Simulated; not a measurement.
# BeSi3Hg2: a trial structure relaxed, part 2 of 3

Aim: relax BeSi3Hg2 from this start, ScCo3B2 type (P6/mmm, No. 191), and see where it ends.

DFT PBE, scalar-relativistic, plane waves, PAW. Earlier steps stand in the parts before.

## Step 4: The relaxation (candidate A)

input.yaml reads:

```yaml
crystal:
  lattice:
    - [4.7857281213, 0.0, 0.0]
    - [-2.3928640607, 4.1445621287, 0.0]
    - [0.0, 0.0, 6.2948615027]
  atoms:
    - { symbol: Be, position: [0.0, 0.0, 0.0] }
    - { symbol: Si, position: [0.5, 0.0, 0.5] }
    - { symbol: Si, position: [0.5, 0.5, 0.5] }
    - { symbol: Si, position: [0.0, 0.5, 0.5] }
    - { symbol: Hg, position: [0.3333333333, 0.6666666667, 0.0] }
    - { symbol: Hg, position: [0.6666666667, 0.3333333333, 0.0] }
basis:
  ecutwfc: 420
kpoints:
  mp_grid: { grid: [12, 12, 6] }
hamiltonian:
  xc: pbe
scf:
  occupations: { method: gaussian, width: 0.1 }
output:
  forces: true
  stress: true
  eigenvalues: true
  write_density: true
  write_potential: true
  elf: true
  volumetric_format: npy
relax:
  adjacent_minimum: "off"
  f_tol: 0.01
  max_steps: 80
  cell: { stress_tol: 0.05 }
```

Launch:

```sh
> dft run input.yaml --threads 1 --pin off --max-ram 2560MiB --backend cpu --events-out ev --progress --plain --runs-dir out
```

The log of the run:

```text
Warning: RAYON_NUM_THREADS=1 ignored (pool sized by the plan → 1); use --threads N
Engine: dft, aarch64-unknown-linux-gnu
Pseudopotentials: kind: paw
Pseudopotential: Be, paw, valence charge 2, recommended cutoff 420 eV (normal), Be.paw
Pseudopotential: Si, paw, valence charge 4, recommended cutoff 420 eV (normal), Si.paw
Pseudopotential: Hg, paw, valence charge 20, recommended cutoff 420 eV (normal), Hg.paw
Functional definition: PBE
  parameter kappa = 0.804
  parameter beta = 0.06672455060314922
  exchange = pbe_x(kappa = kappa, mu = beta*pi^2/3)
  correlation = pbe_c(beta = beta)
Crystal: 6 atoms, lattice volume = 124.857 Å³
Basis set: ecut = 420 eV, 2415 PW (Γ), exchange–correlation on 64×64×90 points (8 copies of the dense FFT grid, shifted against one another)
Bands: 33, of which v1, the nominal top of the filled ones, is band 27 counted from 1 (26 counted from 0)
Symmetry: 24 space group operations
Space group: P6/mmm (ITA 191), of the structure as read, at distance tolerance 5.0e-5 Å
k-points: 76 of 864
Non-local potential: Be, projectors of the file, l = 0: 2, l = 1: 2, l = 2: 1
Non-local potential: Si, projectors of the file, l = 0: 2, l = 1: 2, l = 2: 2
Non-local potential: Hg, projectors of the file, l = 0: 3, l = 1: 2, l = 2: 2, l = 3: 1
PAW form: soft (Blöchl's): semilocal exchange-correlation on the pseudo side does not see the compensation charge
PAW one-centre angular grid: Be, 110 points (default); XC on 64 Gauss nodes
PAW one-centre angular grid: Si, 110 points (default); XC on 64 Gauss nodes
PAW one-centre angular grid: Hg, 590 points (default); XC on 64 Gauss nodes
Initial density: superposition of atomic densities (neutral atoms: chi_scale 0, normalization atom), corrected by the library's trained network
Initial wavefunctions: pseudopotential atomic-orbital guess
Functional: x = pbe(κ = 0.804, μ = 0.2195149727645171), c = pbe(β = 0.06672455060314922)
SCF iter   1: F=—  HF=-29622.829765 eV  |F-HF|=—  |Δ(HF+E_count)|=         —  Δρ=2.67e-3  dr2=1.53e-2  ethr=1.77e-3  ⟨swp⟩=6.1  Hψ=10846  notcnv=0
preconditioner: auto → Kerker (q_TF=auto, 2.373 Å⁻¹)  [metal: Δε(μ)=0.014 eV  Ē_g=8.271 eV  σ=0.100 eV  W_gap=0.08  n_scr=22 (ndim 8)  ℏωp=20.5 eV  f_vac=0.002  D(μ)=1.81/eV (n_scr^D=8)]
SCF iter   2: F=—  HF=-29622.829041 eV  |F-HF|=—  |Δ(HF+E_count)|=   7.23e-4  Δρ=1.71e-3  dr2=6.62e-3  ethr=2.83e-5  ⟨swp⟩=1.6  Hψ=3191  notcnv=0
SCF iter   3: F=—  HF=-29622.829124 eV  |F-HF|=—  |Δ(HF+E_count)|=   8.31e-5  Δρ=3.97e-4  dr2=4.54e-4  ethr=1.23e-5  ⟨swp⟩=2.0  Hψ=2818  notcnv=0
SCF iter   4: F=—  HF=-29622.829188 eV  |F-HF|=—  |Δ(HF+E_count)|=   6.39e-5  Δρ=1.74e-4  dr2=8.84e-5  ethr=8.41e-7  ⟨swp⟩=2.1  Hψ=2979  notcnv=0
SCF iter   5: F=—  HF=-29622.829175 eV  |F-HF|=—  |Δ(HF+E_count)|=   1.29e-5  Δρ=4.92e-5  dr2=6.25e-6  ethr=1.64e-7  ⟨swp⟩=2.0  Hψ=3791  notcnv=0
SCF iter   6: F=—  HF=-29622.829175 eV  |F-HF|=—  |Δ(HF+E_count)|=   5.65e-9  Δρ=2.52e-5  dr2=1.38e-6  ethr=1.16e-8  ⟨swp⟩=2.0  Hψ=3093  notcnv=0
SCF iter   7: F=—  HF=-29622.829175 eV  |F-HF|=—  |Δ(HF+E_count)|=   4.40e-8  Δρ=7.13e-6  dr2=1.16e-7  ethr=2.56e-9  ⟨swp⟩=2.1  Hψ=3748  notcnv=0
SCF iter   8: F=-29622.829175 eV  HF=-29622.829175 eV  |F-HF|=2.42e-9  |Δ(HF+E_count)|=   3.95e-8  Δρ=1.98e-6  dr2=1.05e-8  ethr=1.85e-10  ⟨swp⟩=12.2  Hψ=16382  notcnv=0
SCF 1 converged in 8 iterations: F = -29622.829175 eV  dr2 = 1.05e-8
relax step   1: F+E_penalty+E_count = -29622.82917531 eV  Δ(F+E_penalty+E_count) = +0.000e0 eV  max|allowed force component| = 6.785e-17 eV/Å  Δτ_max = 0.0000 Å  P = +0.517 GPa  Ω = 124.857 Å³  (8 SCF iters, dr2 threshold 1.00e-7 eV, accepted)
Crystal: 6 atoms, lattice volume = 123.377 Å³
Basis set: ecut = 420 eV, 2361 PW (Γ), exchange–correlation on 64×64×90 points (8 copies of the dense FFT grid, shifted against one another)
Initial density: handed on by an earlier stage of this run
Initial wavefunctions: those handed on with the density
iter 1 solved again at ethr=6.54e-6 eV; its pass at ethr=3.10e-3 eV (dr2=3.53e-3 eV) is discarded
SCF iter   1: F=—  HF=-29622.842612 eV  |F-HF|=—  |Δ(HF+E_count)|=         —  Δρ=9.22e-4  dr2=3.55e-3  ethr=6.54e-6  ⟨swp⟩=1.4  Hψ=14069  notcnv=0
preconditioner: auto → Kerker (q_TF=auto, 2.377 Å⁻¹)  [metal: Δε(μ)=0.019 eV  Ē_g=8.245 eV  σ=0.100 eV  W_gap=0.11  n_scr=22 (ndim 8)  ℏωp=20.6 eV  f_vac=0.001  D(μ)=2.52/eV (n_scr^D=20)]
SCF iter   2: F=—  HF=-29622.842285 eV  |F-HF|=—  |Δ(HF+E_count)|=   3.27e-4  Δρ=5.40e-4  dr2=1.32e-3  ethr=6.54e-6  ⟨swp⟩=1.0  Hψ=2510  notcnv=0
SCF iter   3: F=—  HF=-29622.842123 eV  |F-HF|=—  |Δ(HF+E_count)|=   1.62e-4  Δρ=1.07e-4  dr2=4.38e-5  ethr=2.44e-6  ⟨swp⟩=1.9  Hψ=2710  notcnv=0
SCF iter   4: F=—  HF=-29622.842090 eV  |F-HF|=—  |Δ(HF+E_count)|=   3.32e-5  Δρ=4.21e-5  dr2=3.89e-6  ethr=8.12e-8  ⟨swp⟩=2.1  Hψ=3117  notcnv=0
SCF iter   5: F=-29622.842090 eV  HF=-29622.842090 eV  |F-HF|=2.54e-8  |Δ(HF+E_count)|=   1.28e-7  Δρ=1.51e-5  dr2=4.97e-7  ethr=1.11e-9  ⟨swp⟩=11.0  Hψ=18615  notcnv=0
SCF 2 converged in 5 iterations: F = -29622.842090 eV  dr2 = 4.97e-7
relax step   2: F+E_penalty+E_count = -29622.84208999 eV  Δ(F+E_penalty+E_count) = -1.291e-2 eV  max|allowed force component| = 5.243e-17 eV/Å  Δτ_max = 0.0000 Å  P = +0.258 GPa  Ω = 123.377 Å³  energy of the carried Pulay correction = +2.921e-4 eV  (5 SCF iters, dr2 threshold 6.00e-7 eV, accepted)
Crystal: 6 atoms, lattice volume = 118.721 Å³
Basis set: ecut = 420 eV, 2287 PW (Γ), exchange–correlation on 64×64×90 points (8 copies of the dense FFT grid, shifted against one another)
iter 1 solved again at ethr=8.61e-5 eV; its pass at ethr=3.10e-3 eV (dr2=4.65e-2 eV) is discarded
SCF iter   1: F=—  HF=-29622.859397 eV  |F-HF|=—  |Δ(HF+E_count)|=         —  Δρ=3.13e-3  dr2=4.69e-2  ethr=8.61e-5  ⟨swp⟩=1.3  Hψ=12743  notcnv=0
preconditioner: auto → Kerker (q_TF=auto, 2.393 Å⁻¹)  [metal: Δε(μ)=0.018 eV  Ē_g=8.255 eV  σ=0.100 eV  W_gap=0.10  n_scr=22 (ndim 8)  ℏωp=21.0 eV  f_vac=0.000  D(μ)=1.82/eV (n_scr^D=8)]
SCF iter   2: F=—  HF=-29622.853584 eV  |F-HF|=—  |Δ(HF+E_count)|=   5.81e-3  Δρ=1.73e-3  dr2=1.79e-2  ethr=8.61e-5  ⟨swp⟩=1.0  Hψ=2510  notcnv=0
SCF iter   3: F=—  HF=-29622.850186 eV  |F-HF|=—  |Δ(HF+E_count)|=   3.40e-3  Δρ=3.78e-4  dr2=7.26e-4  ethr=3.32e-5  ⟨swp⟩=1.9  Hψ=2828  notcnv=0
SCF iter   4: F=—  HF=-29622.850075 eV  |F-HF|=—  |Δ(HF+E_count)|=   1.11e-4  Δρ=1.43e-4  dr2=5.00e-5  ethr=1.35e-6  ⟨swp⟩=1.9  Hψ=3181  notcnv=0
SCF iter   5: F=—  HF=-29622.850076 eV  |F-HF|=—  |Δ(HF+E_count)|=   1.66e-6  Δρ=5.60e-5  dr2=7.76e-6  ethr=9.27e-8  ⟨swp⟩=2.2  Hψ=3818  notcnv=0
SCF iter   6: F=—  HF=-29622.850077 eV  |F-HF|=—  |Δ(HF+E_count)|=   5.57e-7  Δρ=2.11e-5  dr2=6.68e-7  ethr=1.44e-8  ⟨swp⟩=2.0  Hψ=3914  notcnv=0
SCF iter   7: F=-29622.850077 eV  HF=-29622.850077 eV  |F-HF|=4.01e-8  |Δ(HF+E_count)|=   3.30e-7  Δρ=4.99e-6  dr2=4.20e-8  ethr=1.11e-9  ⟨swp⟩=10.0  Hψ=17329  notcnv=0
SCF 3 converged in 7 iterations: F = -29622.850077 eV  dr2 = 4.20e-8
relax step   3: F+E_penalty+E_count = -29622.85007739 eV  Δ(F+E_penalty+E_count) = -7.987e-3 eV  max|allowed force component| = 1.156e-16 eV/Å  Δτ_max = 0.0000 Å  P = +0.595 GPa  Ω = 118.721 Å³  energy of the carried Pulay correction = +1.259e-3 eV  (7 SCF iters, dr2 threshold 6.00e-7 eV, accepted)
[... 11 lines left out ...]
relax step   4: F+E_penalty+E_count = -29622.85248986 eV  Δ(F+E_penalty+E_count) = -2.412e-3 eV  max|allowed force component| = 1.372e-16 eV/Å  Δτ_max = 0.0000 Å  P = -0.422 GPa  Ω = 122.050 Å³  energy of the carried Pulay correction = +5.416e-4 eV  (6 SCF iters, dr2 threshold 6.00e-7 eV, accepted)
[... 10 lines left out ...]
relax step   5: F+E_penalty+E_count = -29622.85410228 eV  Δ(F+E_penalty+E_count) = -1.612e-3 eV  max|allowed force component| = 4.318e-17 eV/Å  Δτ_max = 0.0000 Å  P = +0.022 GPa  Ω = 120.712 Å³  energy of the carried Pulay correction = +8.292e-4 eV  (5 SCF iters, dr2 threshold 5.31e-7 eV, accepted)
[... 10 lines left out ...]
relax step   6: F+E_penalty+E_count = -29622.85411868 eV  Δ(F+E_penalty+E_count) = -1.640e-5 eV  max|allowed force component| = 6.168e-17 eV/Å  Δτ_max = 0.0000 Å  P = +0.011 GPa  Ω = 120.903 Å³  energy of the carried Pulay correction = +7.895e-4 eV  (5 SCF iters, dr2 threshold 1.33e-8 eV, accepted)
Basis set: ecut = 420 eV, 2341 PW (Γ), exchange–correlation on 72×72×80 points (8 copies of the dense FFT grid, shifted against one another)
Initial wavefunctions: pseudopotential atomic-orbital guess (no wavefunctions were taken with the density)
iter 1 solved again at ethr=1.98e-7 eV; its pass at ethr=3.10e-3 eV (dr2=1.07e-4 eV) is discarded
SCF iter   1: F=—  HF=-29622.853218 eV  |F-HF|=—  |Δ(HF+E_count)|=         —  Δρ=1.73e-4  dr2=1.78e-6  ethr=1.98e-7  ⟨swp⟩=3.0  Hψ=16790  notcnv=0
preconditioner: auto → Kerker (q_TF=auto, 2.385 Å⁻¹)  [metal: Δε(μ)=0.038 eV  Ē_g=8.267 eV  σ=0.100 eV  W_gap=0.21  n_scr=22 (ndim 8)  ℏωp=20.8 eV  f_vac=0.000  D(μ)=2.13/eV (n_scr^D=8)]
SCF iter   2: F=—  HF=-29622.853447 eV  |F-HF|=—  |Δ(HF+E_count)|=   2.30e-4  Δρ=8.82e-5  dr2=4.49e-7  ethr=3.30e-9  ⟨swp⟩=2.7  Hψ=4076  notcnv=0
SCF iter   3: F=—  HF=-29622.853510 eV  |F-HF|=—  |Δ(HF+E_count)|=   6.28e-5  Δρ=4.77e-6  dr2=3.83e-9  ethr=8.31e-10  ⟨swp⟩=2.4  Hψ=4079  notcnv=0
SCF iter   4: F=—  HF=-29622.853510 eV  |F-HF|=—  |Δ(HF+E_count)|=   1.22e-7  Δρ=8.18e-7  dr2=6.56e-10  ethr=7.10e-12  ⟨swp⟩=2.4  Hψ=4405  notcnv=0
SCF iter   5: F=—  HF=-29622.853510 eV  |F-HF|=—  |Δ(HF+E_count)|=   1.67e-9  Δρ=1.70e-7  dr2=7.57e-11  ethr=1.21e-12  ⟨swp⟩=2.4  Hψ=3596  notcnv=0
SCF iter   6: F=-29622.853510 eV  HF=-29622.853510 eV  |F-HF|=1.09e-11  |Δ(HF+E_count)|=  4.73e-11  Δρ=7.31e-8  dr2=1.36e-11  ethr=1.00e-12  ⟨swp⟩=5.9  Hψ=10633  notcnv=0
SCF 7 converged in 6 iterations: F = -29622.853510 eV  dr2 = 1.36e-11
relax step   7: F+E_penalty+E_count = -29622.85351016 eV  Δ(F+E_penalty+E_count) = +6.085e-4 eV  max|allowed force component| = 6.476e-17 eV/Å  Δτ_max = 0.0000 Å  P = +0.006 GPa  Ω = 120.903 Å³  stress off target by 1.72e-2 GPa  SCF on the basis re-selected at this cell (its energy is not comparable with the rows above)  (6 SCF iters)
basis re-selected at this cell: Δ(F+E_penalty+E_count) = +6.085e-4 eV, ΔP = -0.005 GPa vs the last step (what re-selecting the basis moved, of the pressure what is left beyond the Pulay correction that the steps carried, after the strain that the cell walked since its last selection, with what the two solves' SCF thresholds leave and, on support functions, any second-order correction that the steps lacked; it is no measure of the basis error at this ecutwfc). The dense FFT grid was sized anew with the basis: this SCF ran on 36×36×40 points, the steps before it on 32×32×45, so part of this shift can come from that change (see relax.cell in the input reference). This SCF's stress stands 1.72e-2 GPa from its target on what of the cell is left free (relax.cell.stress_tol is 5.00e-2 GPa) and its largest allowed force component is 6.48e-17 eV/Å (relax.f_tol is 1.00e-2 eV/Å): within both
SCF converged after 6 iterations
Free energy (F): -29622.853510 eV
Harris-Foulkes:  -29622.853510 eV  (|F-HF|=1.09e-11)
Internal energy: -29622.842837 eV  (E = F + TS)
E sigma→0 (E₀):  -29622.848174 eV
Entropy (-TS):   -0.010673 eV (-1.779 meV/atom)
Fermi energy:    9.609844 eV
--- Per-component energies (eV) ---
  E_band       = -940.583396
  E_kinetic    = 1339.325484
  E_local      = -8019.044988  (includes V_loc(G=0)·N_el)
  E_nonlocal   = 224.177268
  E_hartree    = 3541.859769
  E_xc         = -624.293142
  E_vxc        = -683.204167  (∫ρ·V_xc dr)
  E_paw        = -21482.347960  (= ΣΔE_a)
  E_vpaw       = -885.558188  (= ΣTr[D̂ρ^β])
  E_aug_tail   = 0.001869  (compensation charges beyond the density's cutoff)
  E_ewald      = -4602.521136
  E_smearing   = -0.010673  (= −TS)
  E_closure    = 0.000000  (closes the sum)
  Σ components = -29622.853510   (vs F -29622.853510, Δ=0.00e0)
--- Forces (eV/Å), atoms counted from 1 ---
  atom   1  Be     0.00000000     0.00000000     0.00000000
  atom   2  Si    -0.00000000     0.00000000     0.00000000
  atom   3  Si     0.00000000     0.00000000     0.00000000
  atom   4  Si     0.00000000     0.00000000     0.00000000
  atom   5  Hg    -0.00000000     0.00000000     0.00000000
  atom   6  Hg     0.00000000    -0.00000000     0.00000000
  max |Σ_I F_I| component: 1.85e-17 eV/Å
--- Stress (GPa, compression-positive) ---
        0.017212      -0.000000       0.000000
        0.000000       0.017212       0.000000
        0.000000       0.000000      -0.015737
  P = ⅓ Tr σ = 0.0062 GPa (0.062 kbar)
--- Band table (eV; the first three rows and the last of 76) ---
  k-point 0: bands = ["-105.8237", "-105.8173", "-54.3214", "-54.3214", "-54.2409", "-54.2409", "-54.2016", "-54.1871", "-2.1889", "0.6443", "1.8645", "1.8645", "1.9159", "1.9159", "2.0172", "2.0172", "2.4278", "2.8342", "2.8342", "3.5167", "4.4427", "4.9072", "5.8966", "5.8966", "7.3880", "7.3880", "10.6973", "11.6452", "12.1179", "12.1179", "12.5165", "12.5690", "12.6078"]
  k-point 1: bands = ["-105.8237", "-105.8173", "-54.3214", "-54.3214", "-54.2409", "-54.2409", "-54.2016", "-54.1871", "-2.1331", "0.6106", "1.8642", "1.8642", "1.9029", "1.9029", "2.0190", "2.0190", "2.4999", "2.8300", "2.8300", "2.8820", "4.3245", "5.8548", "5.9758", "5.9758", "7.4113", "7.4113", "10.7882", "11.0938", "11.5599", "11.5599", "11.9236", "11.9620", "11.9620"]
  k-point 2: bands = ["-105.8237", "-105.8173", "-54.3214", "-54.3214", "-54.2409", "-54.2409", "-54.2016", "-54.1871", "-2.0088", "0.5164", "1.8617", "1.8617", "1.8793", "1.8793", "2.0226", "2.0226", "2.2243", "2.6772", "2.8214", "2.8214", "4.0567", "6.1463", "6.1463", "7.4594", "7.4594", "7.4609", "10.6297", "10.7634", "10.7891", "10.7891", "11.0926", "11.6932", "11.6932"]
  k-point 75: bands = ["-105.8205", "-105.8205", "-54.3287", "-54.2812", "-54.2812", "-54.2335", "-54.1943", "-54.1943", "-0.0630", "-0.0630", "0.8822", "1.4519", "1.4519", "1.4785", "2.4177", "2.4177", "2.4966", "2.4966", "3.0289", "3.5629", "3.8230", "4.0214", "4.0214", "5.7391", "8.7613", "8.7613", "10.6050", "10.6050", "11.1188", "12.0056", "12.9853", "12.9853", "13.0015"]
--- Relaxed structure (6 steps of the walk, 6 accepted, 1 SCFs on fresh bases) ---
  F+E_penalty+E_count = -29622.85351016 eV   max|allowed force component| = 6.476e-17 eV/Å   (the final SCF, on the basis selected at the relaxed cell)
  cell:  # Å, volume = 120.9034 Å³
    - [4.837152196226088, 2.917764493622097e-11, 0.0]
    - [-2.418576098138313, 4.189096683888893, 0.0]
    - [0.0, 0.0, 5.966620366402639]
  atoms:
    - { symbol: Be, position: [-1.5535662892014875e-34, -5.085756378081312e-34, 0.0] }
    - { symbol: Si, position: [0.5, 4.0389678347315804e-28, 0.4999999999999999] }
    - { symbol: Si, position: [0.5, 0.5, 0.4999999999999999] }
    - { symbol: Si, position: [0.0, 0.5, 0.4999999999999999] }
    - { symbol: Hg, position: [0.3333333333333333, 0.6666666666666667, 0.0] }
    - { symbol: Hg, position: [0.6666666666666667, 0.33333333333333337, 0.0] }
```

It took 2.2 min on 1 thread of Arm Neoverse V1, shared host; peak memory 0.51 GiB.

The steps of the relaxation:

| step | energy from step 1 (eV/cell) | largest force component (eV/Å) | pressure (GPa) | volume (Å³) |
| --- | --- | --- | --- | --- |
| 1 | 0.0000 | 0.0000 | 0.52 | 124.86 |
| 2 | -0.0129 | 0.0000 | 0.26 | 123.38 |
| 3 | -0.0209 | 0.0000 | 0.60 | 118.72 |
| 4 | -0.0233 | 0.0000 | -0.42 | 122.05 |
| 5 | -0.0249 | 0.0000 | 0.02 | 120.71 |
| 6 | -0.0249 | 0.0000 | 0.01 | 120.90 |
| 7 | -0.0243 | 0.0000 | 0.01 | 120.90 |

Step 1 is the start. Step 7 repeats the geometry before it on a plane-wave basis chosen anew for that cell, so its energy need not be comparable with the rows above.

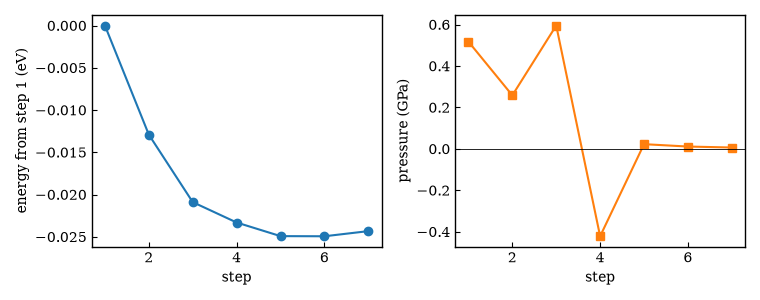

Energy and pressure along the relaxation.

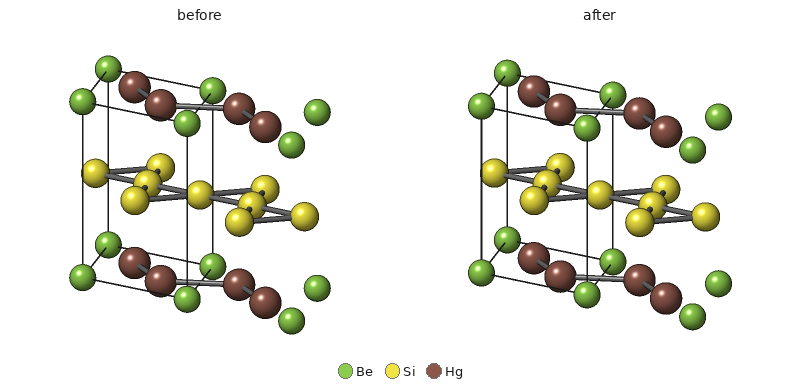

The structure before (left) and after (right) the relaxation, drawn at the same scale.

|  | before | after | change |
| --- | --- | --- | --- |
| a (Å) | 4.786 | 4.837 | +1.1 % |
| b (Å) | 4.786 | 4.837 | +1.1 % |
| c (Å) | 6.295 | 5.967 | -5.2 % |
| volume (Å³/atom) | 20.81 | 20.15 | -3.2 % |
| shortest distance (Å) | 2.393 | 2.419 | +1.1 % |
| space group (0.01 Å) | P6/mmm | P6/mmm | same |

Forces and stress were held to the start's 24 operations: a distortion of lower symmetry was not tested.

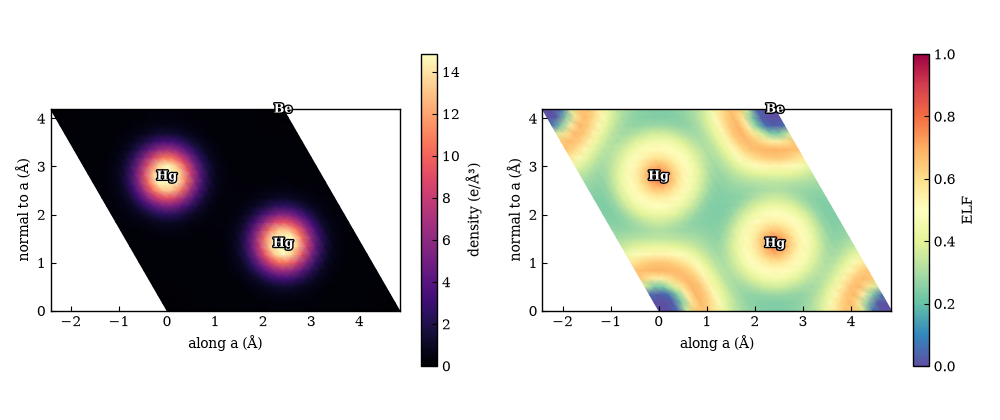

Density (left) and ELF (right) in a lattice plane of the grid's cell (edges 4.84 and 4.84 Å, at 0.000 of the third edge), which holds Be and Hg. Only atoms in the plane are labelled; the density scale stops at 14.84 e/Å³. Both are smooth fields of the valence electrons: close to the nuclei they are not physical.

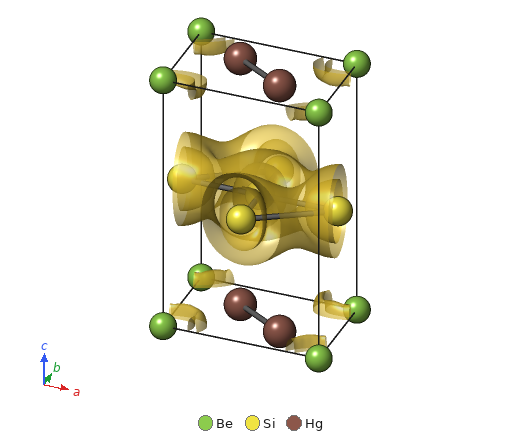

Surface of ELF = 0.63, drawn in one cell.

The highest ELF values outside the cores: 0.84 on the Si–Si line, 1.0 Å from Si; 0.69 in the shell around Be, 0.8 Å from Be; 0.68 in the shell around Si, 1.0 Å from Si.

## Step 5: Variant: occupations.method fermi_dirac, occupations.width 0.05

input.yaml reads:

```yaml
crystal:
  lattice:
    - [4.8371521962, 0.0, 0.0]
    - [-2.4185760981, 4.1890966839, 0.0]
    - [0.0, 0.0, 5.9666203664]
  atoms:
    - { symbol: Be, position: [0.0, 0.0, 0.0] }
    - { symbol: Si, position: [0.5, 0.0, 0.5] }
    - { symbol: Si, position: [0.5, 0.5, 0.5] }
    - { symbol: Si, position: [0.0, 0.5, 0.5] }
    - { symbol: Hg, position: [0.3333333333, 0.6666666667, 0.0] }
    - { symbol: Hg, position: [0.6666666667, 0.3333333333, 0.0] }
basis:
  ecutwfc: 420
kpoints:
  mp_grid: { grid: [12, 12, 6] }
hamiltonian:
  xc: pbe
scf:
  occupations: { method: fermi_dirac, width: 0.05 }
output:
  forces: true
  eigenvalues: true
  stress: true
```

Launch:

```sh
> dft run input.yaml --threads 1 --pin off --max-ram 2560MiB --backend cpu --events-out ev --progress --plain --runs-dir out
```

The log of the run, cut to the lines that bear on the results:

```text
Warning: RAYON_NUM_THREADS=1 ignored (pool sized by the plan → 1); use --threads N
[...]
Pseudopotentials: kind: paw
Pseudopotential: Be, paw, valence charge 2, recommended cutoff 420 eV (normal), Be.paw
Pseudopotential: Si, paw, valence charge 4, recommended cutoff 420 eV (normal), Si.paw
Pseudopotential: Hg, paw, valence charge 20, recommended cutoff 420 eV (normal), Hg.paw
Functional definition: PBE
[...]
Crystal: 6 atoms, lattice volume = 120.903 Å³
[...]
  atom   3  Si     0.00000000    -0.00000000     0.00000000
  atom   4  Si    -0.00000000     0.00000000     0.00000000
  atom   5  Hg    -0.00000000    -0.00000000     0.00000000
  atom   6  Hg    -0.00000000     0.00000000     0.00000000
[...]
--- Stress (GPa, compression-positive) ---
        0.026321       0.000000       0.000000
       -0.000000       0.026321       0.000000
        0.000000       0.000000      -0.006697
  P = ⅓ Tr σ = 0.0153 GPa (0.153 kbar)
--- Band table (eV; the first three rows and the last of 76) ---
[...]
```

It took 15 s on 1 thread of Arm Neoverse V1, shared host; peak memory 0.51 GiB.

```tsv
run	ending	energy change	pressure (GPa)	gap (eV)	force (eV/Å)	cycles	time
step 4	converged	0	0.0	0.00	0.00	-	2.2 min
variant	converged	0.0 meV/atom (σ→0)	0.0	0.00	0.00	7	15 s
```

Changing the smearing leaves the energy as it was (0.0 meV/atom).

[end of part 2 of 3]
